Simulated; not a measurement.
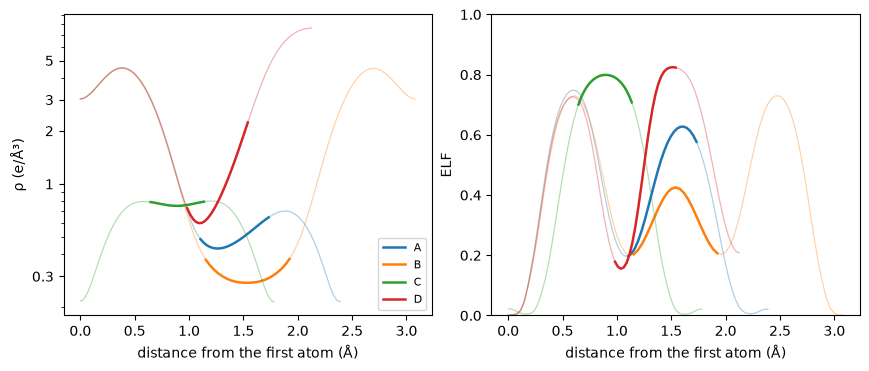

Figure 1: Ta₂B₂O. Valence charge density (pseudo) and ELF along straight lines between neighbouring atoms. Thin, pale parts lie inside the atomic spheres.

Space group P2/m; a cell that goes back to a database of computed crystals (as listed there, or changed since), not necessarily the ambient phase; a generated structure, not necessarily the stable one; computed pressure about −4 GPa in this cell.

Level of theory: DFT r2SCAN, scalar-relativistic, plane waves, PAW.

Core electrons are frozen (PAW), and the valence fields are smoothed inside the atomic spheres.

Which curve belongs to which contact (B–B, Ta–B, Ta–O and Ta–Ta)? The first atom named is at distance zero.

Answer. Curve A: Ta–B (2.39 Å): ρ at the midpoint is about 0.44 e/Å³; the ELF peaks at about 0.65 in the valence shell of B, 0.8 Å from its nucleus, and is about 0.25 at the midpoint. Curve B: Ta–Ta (3.08 Å): ρ at the midpoint is about 0.28 e/Å³; the ELF is about 0.45 at the midpoint. Curve C: B–B (1.78 Å): the density is about 0.75 e/Å³ at the midpoint; the ELF peaks at about 0.80 between the atoms. Curve D: Ta–O (2.12 Å): ρ at the midpoint is about 0.61 e/Å³; the ELF peaks at about 0.80 in the valence shell of O, 0.6 Å from its nucleus, and drops to about 0.15 between the two atoms (no shared electron pair shows on this line).

The r2SCAN single point behind this (10 atoms in its input) took 3.4 min of wall time on one thread of AMD EPYC 9R45 (Zen 5), with a peak memory of 1.6 GiB. The command was `dft run input.yaml --threads 1 --pin off --max-ram 2560MiB --backend cpu --events-out ev --progress --plain --runs-dir out`. The host was shared with other jobs. The program was a development build.
